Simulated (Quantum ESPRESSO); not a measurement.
**Collinear magnetic orders of RbMnF3 with Quantum ESPRESSO**

Does RbMnF3 prefer parallel or opposed moments?

Program: Quantum ESPRESSO 7.5. Level of theory: LDA with U = 4 eV on Mn d (ortho-atomic projectors); plane waves with GBRV 1.5 LDA potentials, no spin-orbit coupling. Results are calculated unless marked as measured.

## 1. The starting structure

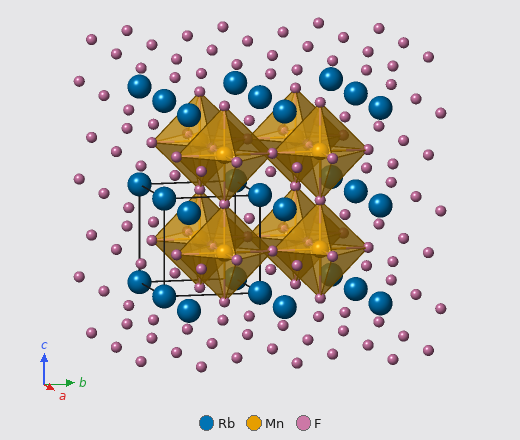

Start, viewed slightly off an axis; rubidium blue, manganese orange, fluorine pink. 2×2×2 cells are drawn. Some periodic images of atoms are drawn too.

The cell comes from Materials Project 2023-11-01, a database of computed structures, and need not be the stable phase.

## 2. Start 1: ferro +

The signs are those of the starting moments on the seeded atoms, the atoms that are given a moment.

pw.in

```
&CONTROL
  calculation = 'scf'
  prefix = 'pwscf'
  outdir = './tmp'
  pseudo_dir = './pseudo'
  disk_io = 'nowf'
/
&SYSTEM
  ibrav = 0
  nat = 5
  ntyp = 3
  ecutwfc = 40
  ecutrho = 280
  nbnd = 34
  occupations = 'smearing'
  smearing = 'fd'
  degauss = 0.00367493
  nspin = 2
  starting_magnetization(1) = 0
  starting_magnetization(2) = 0.3
  starting_magnetization(3) = 0
/
&ELECTRONS
  conv_thr = 1d-08
  electron_maxstep = 150
  mixing_beta = 0.3
/
ATOMIC_SPECIES
Rb     85.4678 rb_lda_v1.uspp.F.UPF
Mn     54.9380 mn_lda_v1.5.uspp.F.UPF
F      18.9984 f_lda_v1.4.uspp.F.UPF
CELL_PARAMETERS angstrom
   4.2324721400    0.0000000000    0.0000000000
   0.0000000000    4.2324721400    0.0000000000
   0.0000000000    0.0000000000    4.2324721400
ATOMIC_POSITIONS crystal
Rb      0.0000000000    0.0000000000    0.0000000000
Mn      0.5000000000    0.5000000000    0.5000000000
F       0.5000000000    0.0000000000    0.5000000000
F       0.5000000000    0.5000000000    0.0000000000
F       0.0000000000    0.5000000000    0.5000000000
K_POINTS automatic
6 6 6 0 0 0
HUBBARD {ortho-atomic}
U Mn-3d 4.0000
```

Run with:

```console
OMP_NUM_THREADS=1 mpirun -n 4 pw.x -nk 4 -in pw.in > pw.out
```

The program printed:

```text
Program PWSCF v.7.5 starts

     Message from routine setup:
     using ibrav=0 with symmetry is DISCOURAGED, use correct ibrav instead

     K-points division:     npool     =       4
     Subspace diagonalization in iterative solution of the eigenvalue problem:

     G-vector sticks info
     --------------------
     sticks:   dense  smooth     PW     G-vecs:    dense   smooth      PW
     Sum        1433     805    241                40483    17461    2945

     Using Slab Decomposition

     bravais-lattice index     =            0
     lattice parameter (alat)  =       7.9982  a.u.
     unit-cell volume          =     511.6570 (a.u.)^3
     number of atoms/cell      =            5
     number of atomic types    =            3
     number of electrons       =        45.00
     number of Kohn-Sham states=           34
     kinetic-energy cutoff     =      40.0000  Ry
     charge density cutoff     =     280.0000  Ry
     scf convergence threshold =      1.0E-08
     mixing beta               =       0.3000
     number of iterations used =            8  plain     mixing
     Exchange-correlation=  SLA  PZ   NOGX NOGC
                           (   1   1   0   0   0   0   0)
     Hubbard projectors: ortho-atomic
     Hubbard parameters of DFT+U (Dudarev formulation) in eV:
     U(Mn-3d) =  4.0000

     Internal variables: lda_plus_u =T, lda_plus_u_kind = 0

     Internal variables: orbital_resolved =F, hub_pot_fix =F, apply_U = F

     celldm(1)=   7.998213  celldm(2)=   0.000000  celldm(3)=   0.000000
     celldm(4)=   0.000000  celldm(5)=   0.000000  celldm(6)=   0.000000

     crystal axes: (cart. coord. in units of alat)
               a(1) = (   1.000000   0.000000   0.000000 )
               a(2) = (   0.000000   1.000000   0.000000 )
               a(3) = (   0.000000   0.000000   1.000000 )

     reciprocal axes: (cart. coord. in units 2 pi/alat)
               b(1) = (  1.000000  0.000000  0.000000 )
               b(2) = (  0.000000  1.000000  0.000000 )
               b(3) = (  0.000000  0.000000  1.000000 )

     PseudoPot. # 1 for Rb read from file:
     rb_lda_v1.uspp.F.UPF
     Pseudo is Ultrasoft + core correction, Zval =  9.0
     Generated by new atomic code, or converted to UPF format
     Using radial grid of  881 points,  6 beta functions with:
                l(1) =   0
                l(2) =   0
                l(3) =   1
                l(4) =   1
                l(5) =   2
                l(6) =   2
     Q(r) pseudized with  8 coefficients,  rinner =    1.900   1.900   1.900
                                                       1.900   1.900

     PseudoPot. # 2 for Mn read from file:
     mn_lda_v1.5.uspp.F.UPF
     Pseudo is Ultrasoft + core correction, Zval = 15.0
     Generated by new atomic code, or converted to UPF format
     Using radial grid of  859 points,  6 beta functions with:
                l(1) =   0
                l(2) =   0
                l(3) =   1
                l(4) =   1
                l(5) =   2
                l(6) =   2
     Q(r) pseudized with  8 coefficients,  rinner =    0.950   0.950   0.950
                                                       0.950   0.950

     PseudoPot. # 3 for F  read from file:
     f_lda_v1.4.uspp.F.UPF
     Pseudo is Ultrasoft, Zval =  7.0
     Generated by new atomic code, or converted to UPF format
     Using radial grid of  799 points,  4 beta functions with:
                l(1) =   0
                l(2) =   0
                l(3) =   1
                l(4) =   1
     Q(r) pseudized with  8 coefficients,  rinner =    0.950   0.950   0.950

     atomic species   valence    mass     pseudopotential
     Rb                9.00    85.46780     Rb( 1.00)
     Mn               15.00    54.93800     Mn( 1.00)
     F                 7.00    18.99840     F ( 1.00)

     Starting magnetic structure
     atomic species   magnetization
     Rb              0.000
     Mn              0.300
     F               0.000

     48 Sym. Ops., with inversion, found

   Cartesian axes

     site n.     atom                  positions (alat units)
         1        Rb     tau(   1) = (   0.0000000   0.0000000   0.0000000  )
         2        Mn     tau(   2) = (   0.5000000   0.5000000   0.5000000  )
         3        F      tau(   3) = (   0.5000000   0.0000000   0.5000000  )
         4        F      tau(   4) = (   0.5000000   0.5000000   0.0000000  )
         5        F      tau(   5) = (   0.0000000   0.5000000   0.5000000  )

     number of k points=    20  Fermi-Dirac smearing, width (Ry)=  0.0037
                       cart. coord. in units 2pi/alat
        k(    1) = (   0.0000000   0.0000000   0.0000000), wk =   0.0046296
        k(    2) = (   0.0000000   0.0000000   0.1666667), wk =   0.0277778
        k(    3) = (   0.0000000   0.0000000   0.3333333), wk =   0.0277778
        k(    4) = (   0.0000000   0.0000000  -0.5000000), wk =   0.0138889
        k(    5) = (   0.0000000   0.1666667   0.1666667), wk =   0.0555556
        [... 15 further k-points ...]

     Dense  grid:    40483 G-vectors     FFT dimensions: (  45,  45,  45)

     Smooth grid:    17461 G-vectors     FFT dimensions: (  36,  36,  36)

     Check: negative core charge=   -0.000024
     Generating pointlists ...
     new r_m :   0.2917 (alat units)  2.3329 (a.u.) for type    1
     new r_m :   0.2063 (alat units)  1.6496 (a.u.) for type    2
     new r_m :   0.2063 (alat units)  1.6496 (a.u.) for type    3

     Initial potential from superposition of free atoms

     starting charge      43.9956, renormalised to      45.0000

     negative rho (up, down):  3.348E-02 3.350E-02

     STARTING HUBBARD OCCUPATIONS:

     =================== HUBBARD OCCUPATIONS ===================
     ------------------------ ATOM    2 ------------------------
     Tr[ns(  2)] (up, down, total) =   5.00000  0.00000  5.00000
     Atomic magnetic moment for atom   2 =   5.00000
     [... lines left out ...]
     Number of occupied Hubbard levels =    5.0000

     Atomic wfc used for Hubbard projectors are orthogonalized

     Starting wfcs are   35 randomized atomic wfcs

     Self-consistent Calculation

     iteration #  1     ecut=    40.00 Ry     beta= 0.30
     Davidson diagonalization with overlap
     ethr =  1.00E-02,  avg # of iterations =  3.7

     =================== HUBBARD OCCUPATIONS ===================
     ------------------------ ATOM    2 ------------------------
     Tr[ns(  2)] (up, down, total) =   4.94636  0.14097  5.08733
     Atomic magnetic moment for atom   2 =   4.80539
     [... lines left out ...]
     Number of occupied Hubbard levels =    5.0873

     Threshold (ethr) on eigenvalues was too large:
     Diagonalizing with lowered threshold

     Davidson diagonalization with overlap
     ethr =  8.05E-04,  avg # of iterations =  1.5

     negative rho (up, down):  3.303E-02 3.304E-02

     total energy              =    -410.46391981 Ry
     estimated scf accuracy    <       0.36752488 Ry

     total magnetization       =     5.00 Bohr mag/cell
     absolute magnetization    =     5.00 Bohr mag/cell

     iteration #  2     ecut=    40.00 Ry     beta= 0.30
     Davidson diagonalization with overlap
     ethr =  8.17E-04,  avg # of iterations =  2.1

     negative rho (up, down):  3.288E-02 3.289E-02

     total energy              =    -410.50565947 Ry
     estimated scf accuracy    <       0.04589805 Ry

     total magnetization       =     5.00 Bohr mag/cell
     absolute magnetization    =     5.00 Bohr mag/cell

     iteration #  3     ecut=    40.00 Ry     beta= 0.30
     Davidson diagonalization with overlap
     ethr =  1.02E-04,  avg # of iterations =  2.2

     negative rho (up, down):  3.288E-02 3.289E-02

     total energy              =    -410.50872377 Ry
     estimated scf accuracy    <       0.01461733 Ry

     total magnetization       =     5.00 Bohr mag/cell
     absolute magnetization    =     5.00 Bohr mag/cell

     [... further iterations left out ...]

     iteration #  7     ecut=    40.00 Ry     beta= 0.30
     Davidson diagonalization with overlap
     ethr =  1.32E-08,  avg # of iterations =  2.0

     negative rho (up, down):  3.292E-02 3.292E-02

     total energy              =    -410.50985222 Ry
     estimated scf accuracy    <       0.00000151 Ry

     total magnetization       =     5.00 Bohr mag/cell
     absolute magnetization    =     5.00 Bohr mag/cell

     iteration #  8     ecut=    40.00 Ry     beta= 0.30
     Davidson diagonalization with overlap
     ethr =  3.36E-09,  avg # of iterations =  2.0

     negative rho (up, down):  3.291E-02 3.292E-02

     total energy              =    -410.50985244 Ry
     estimated scf accuracy    <       0.00000019 Ry

     total magnetization       =     5.00 Bohr mag/cell
     absolute magnetization    =     5.00 Bohr mag/cell

     iteration #  9     ecut=    40.00 Ry     beta= 0.30
     Davidson diagonalization with overlap
     ethr =  4.33E-10,  avg # of iterations =  2.5

     negative rho (up, down):  3.291E-02 3.291E-02

     total energy              =    -410.50985248 Ry
     estimated scf accuracy    <       0.00000030 Ry

     total magnetization       =     5.00 Bohr mag/cell
     absolute magnetization    =     5.00 Bohr mag/cell

     iteration # 10     ecut=    40.00 Ry     beta= 0.30
     Davidson diagonalization with overlap
     ethr =  4.33E-10,  avg # of iterations =  2.2

     negative rho (up, down):  3.291E-02 3.291E-02

     Magnetic moment per site  (integrated on atomic sphere of radius R)
     atom   1 (R=0.292)  charge=  7.3287  magn= -0.0001
     atom   2 (R=0.206)  charge= 12.3549  magn=  4.2280
     atom   3 (R=0.206)  charge=  6.6909  magn=  0.0576
     atom   4 (R=0.206)  charge=  6.6909  magn=  0.0576
     atom   5 (R=0.206)  charge=  6.6909  magn=  0.0576

     End of self-consistent calculation

     =================== HUBBARD OCCUPATIONS ===================
     ------------------------ ATOM    2 ------------------------
     Tr[ns(  2)] (up, down, total) =   4.98217  0.21576  5.19794
     Atomic magnetic moment for atom   2 =   4.76641
     [... lines left out ...]
     Number of occupied Hubbard levels =    5.1979

     [... lines left out ...]
     the Fermi energy is     7.4676 ev

!    total energy              =    -410.50985253 Ry
     estimated scf accuracy    <          5.9E-09 Ry
     smearing contrib. (-TS)   =      -0.00000000 Ry
     internal energy E=F+TS    =    -410.50985253 Ry

     The total energy is F=E-TS. E is the sum of the following terms:
     one-electron contribution =    -240.38322423 Ry
     hartree contribution      =     141.17077414 Ry
     xc contribution           =     -67.06162503 Ry
     ewald contribution        =    -244.26834454 Ry
     Hubbard energy            =       0.03256712 Ry

     total magnetization       =     5.00 Bohr mag/cell
     absolute magnetization    =     5.00 Bohr mag/cell

     convergence has been achieved in  10 iterations

=------------------------------------------------------------------------------=
   JOB DONE.
=------------------------------------------------------------------------------=
```

Run time: 13 s. Hardware: 4 MPI ranks of Arm Neoverse V2, shared host; peak memory 0.47 GiB; 52 s of CPU time.

Spin moment in the atom's sphere by atom:

```
atom  spin moment in the atom's sphere (μB)
 Rb1                                   0.00
 Mn2                                   4.23
  F3                                   0.06
  F4                                   0.06
  F5                                   0.06
```

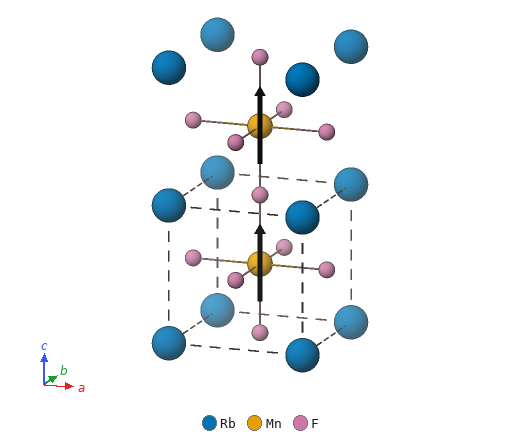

Spin moment in the atom's sphere as arrows, the longest 4.23 μB. Up and down stand for the sign. Arrows give size and sign along the axis of quantisation, drawn up and down the page. 1×1×2 cells are drawn. Some periodic images of atoms are drawn too.

This step gave:

* smearing term TS: 3.80e-13 eV
* magnetization: 5 μB
* absolute magnetization: 5.004 μB
* final state: ferromagnetic

[end of part 1 of 3]

[Logs and program files are shortened in this print: banners, set-up blocks, solver, clock and traceback lines can be left out without a mark of their own.]

[Logs are printed without paths, hosts, clocks, repeated set-up lines and the standing remarks that a program may print on its own settings, such as how far it seeks lower states.]

[Hosts, paths, dates, database ids (printed as entryN), source tags and the programs' standing remarks are cut or masked in the printed files.]

[Where a cell is said to come from a database of computed structures, the database is the Materials Project.]
